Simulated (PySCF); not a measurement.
# SiClF2 (SMILES F[Si](F)Cl) at 6 levels

We compute a comparison of 6 runs (U-r2SCAN/STO-3G, U-wB97X-V/STO-3G, UM06-2X/STO-3G, UPBE/STO-3G, UPBE0/STO-3G, FCI/STO-3G) of SiClF2. Input form: a Python script.

The results are computed with PySCF 2.14.0.

6 further runs of the same task are left out: 2 that didn't finish, 4 set aside as unsound or not needed.

## (1) Starting point

The species is SiClF2 (4 atoms), meant as a doublet with charge 0. SMILES: `F[Si](F)Cl`. The F1–Si2 distance was set to 4.437 Å, away from the relaxed value. At this shape a bond of the SMILES string is far longer than usual.

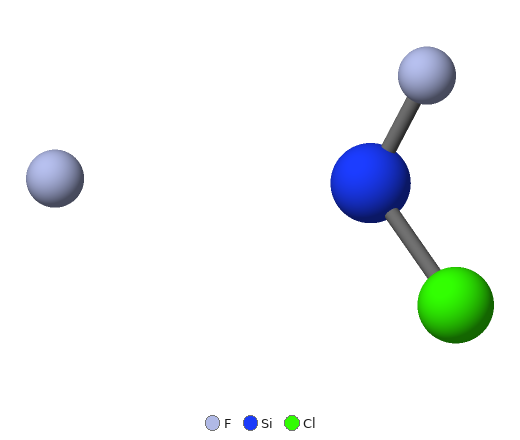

The structure, seen from a chosen angle (fluorine light blue, silicon blue, chlorine green).

## (2) A single-point energy at U-r2SCAN/STO-3G (run 1)

File run.py:

```python
from pyscf import gto, dft

mol = gto.M(
    atom=[
    ('F', (3.264830, 0.930912, 2.712689)),
    ('Si', (0.221200, -0.316500, -0.265700)),
    ('F', (-0.871800, -1.157400, 0.514900)),
    ('Cl', (-0.657600, 1.344900, -1.047300)),
],
    spin=1,
    max_memory=1860,
    verbose=3,
    basis='sto-3g',
)

mf = dft.UKS(mol)
mf.xc = 'r2scan'
mf.grids.level = 5
mf.conv_tol = 1e-10
mf.kernel()
if not mf.converged:
    mf = mf.newton().run(mf.mo_coeff, mf.mo_occ)

e_tot = mf.e_tot
print('Final energy', e_tot)
```

Run with:

```console
OMP_NUM_THREADS=1 python run.py
```

The log of the run:

```text
WARN: HOMO -0.276942614866553 >= LUMO -0.27694261486655

WARN: HOMO 0.140473867790018 >= LUMO 0.141056736014481

WARN: HOMO -0.0524264849766217 >= LUMO -0.0524166623887153

WARN: HOMO 0.0467701464082892 >= LUMO 0.0467873522109933

SCF not converged.
SCF energy = -937.953775387877 after 50 cycles  <S^2> = 0.75000002  2S+1 = 2
converged SCF energy = -937.954014141153  <S^2> = 0.75000049  2S+1 = 2.0000005
Final energy -937.9540141411529
```

Run time: 1.8 min. Hardware: 1 thread of AMD EPYC 7R43 (Zen 3), shared host; peak memory 0.5 GiB.

## (3) A single-point energy at U-wB97X-V/STO-3G (run 2)

File input.py:

```python
from pyscf import gto, dft

system = gto.Mole()
system.atom = '''
F      3.264830     0.930912     2.712689
Si     0.221200    -0.316500    -0.265700
F     -0.871800    -1.157400     0.514900
Cl    -0.657600     1.344900    -1.047300
'''
system.spin = 1
system.verbose = 3
system.basis = 'sto-3g'
system.max_memory = 1860
system.build()

mf = dft.UKS(system)
mf.xc = 'wb97x-v'
mf.grids.level = 5
mf.conv_tol = 1e-10
mf.nlcgrids.level = 1
mf.kernel()
if not mf.converged:
    mf = mf.newton().run(mf.mo_coeff, mf.mo_occ)

e_tot = mf.e_tot
print('E(%s) = %.9f' % ('WB97X-V', e_tot))
```

Run with:

```console
OMP_NUM_THREADS=1 python input.py
```

The log of the run:

```text
WARN: HOMO -0.292448556666502 >= LUMO -0.292448556666501

WARN: HOMO 0.210850249869277 >= LUMO 0.210850894775618

SCF not converged.
SCF energy = -937.891789757034 after 50 cycles  <S^2> = 0.75000001  2S+1 = 2

WARN: NLC contribution in gen_response is NOT included

WARN: NLC contribution in gen_response is NOT included

WARN: NLC contribution in gen_response is NOT included

converged SCF energy = -937.891789710612  <S^2> = 0.75  2S+1 = 2
E(WB97X-V) = -937.891789711
```

It took 2.5 min on 1 thread of AMD EPYC 7R43 (Zen 3), shared host; peak memory 0.37 GiB.

Runs 3 to 5 aren't shown in full; the table further down has their settings and results.

## (4) A single-point energy at FCI/STO-3G (run 6)

File run.py:

```python
from pyscf import gto, scf, mcscf

mol = gto.M(
    atom='''
F      3.264830     0.930912     2.712689
Si     0.221200    -0.316500    -0.265700
F     -0.871800    -1.157400     0.514900
Cl    -0.657600     1.344900    -1.047300
''',
    spin=1,
    basis='sto-3g',
    max_memory=1860,
    verbose=4,
)

myscf = scf.ROHF(mol)
myscf.conv_tol = 1e-10
myscf.kernel()
if not myscf.converged:
    myscf = myscf.newton().run(myscf.mo_coeff, myscf.mo_occ)

cas = mcscf.CASCI(myscf, myscf.mo_coeff.shape[-1] - 12, (mol.nelec[0] - 12, mol.nelec[1] - 12))  # full CI above the frozen core
cas.fix_spin_(ss=0.75)
cas.kernel()
e_final = cas.e_tot
print('Final energy', e_final)
```

Run with:

```console
OMP_NUM_THREADS=1 python run.py
```

The log of the run:

```text
PySCF version 2.14.0

[... 55 lines left out ...]
WARN: HOMO 0.116391329974955 >= LUMO -0.186409859682047
[... 27 lines left out ...]
SCF not converged.
[... 44 lines left out ...]
converged SCF energy = -936.246788560052
[... 1 line left out ...]
******** <class 'pyscf.mcscf.casci.CASCI'> ********
CAS (13e+12e, 16o), ncore = 12, nvir = 0
natorb = False
canonicalization = True
sorting_mo_energy = False
******** <class 'pyscf.fci.addons.SpinPenaltyFCISolver'> ********
max. cycles = 200
conv_tol = 1e-08
davidson only = True
linear dependence = 1e-12
level shift = 0.001
max iter space = 12
nroots = 1
pspace_size = 400
spin = None
Density matrix diagonal elements [1.99724109 1.99999873 1.99836473 1.98243658 1.99107191 1.999987
 1.99999979 1.96698279 1.98057263 1.99319523 1.99532052 1.95085688
 1.00000264 0.0711526  0.03192876 0.04088812]
CASCI converged
CASCI E = -936.320718130582  E(CI) = -103.520432798803  S^2 = 0.7500000
Final energy -936.3207181305822
```

Wall time 33 s (1 thread of AMD EPYC 7R43 (Zen 3), shared host); peak memory 0.33 GiB.

## (5) Overview of the runs

| run | level | nlc grid | integration grid | energy (Eh) | dipole moment (D) of the reference | HOMO energy (eV) | LUMO energy (eV) | wall time |
| --- | --- | --- | --- | --- | --- | --- | --- | --- |
| 1 | U-r2SCAN/STO-3G | – | 5 | -937.954014 | 2.36 | -3.24 | -1.10 | 1.8 min |
| 2 | U-wB97X-V/STO-3G | 1 | 5 | -937.891790 | 2.57 | -6.66 | 3.11 | 2.5 min |
| 3 | UM06-2X/STO-3G | – | 5 | -938.067098 | 2.51 | -5.53 | 2.40 | 31 s |
| 4 | UPBE/STO-3G | – | 5 | -937.463233 | 2.38 | -2.64 | -1.95 | 38 s |
| 5 | UPBE0/STO-3G | – | 5 | -937.624256 | 2.41 | -4.34 | 0.57 | 31 s |
| 6 | FCI/STO-3G | – | – | -936.320718 | 2.51 | – | – | 33 s |

## (6) Summary of results

| quantity | value |
| --- | --- |
| run 6: total energy | -936.32072 Eh |
| run 6: dipole moment (Hartree–Fock density) | 2.51 D |
| run 6: correlation energy (12 core orbitals frozen) | -73.9 mEh |

**Reading.** Over runs 1, 2, 3, 4, 5 the dipole moment (its size) runs from 2.36 D (U-r2SCAN/STO-3G) to 2.57 D (U-wB97X-V/STO-3G). Totals of different functionals can't be ranked against each other. In runs 1, 2, 3, 4, 5, 6 the basis is minimal, so the values are rough. All runs together took 6.5 min, the longest 2.5 min.
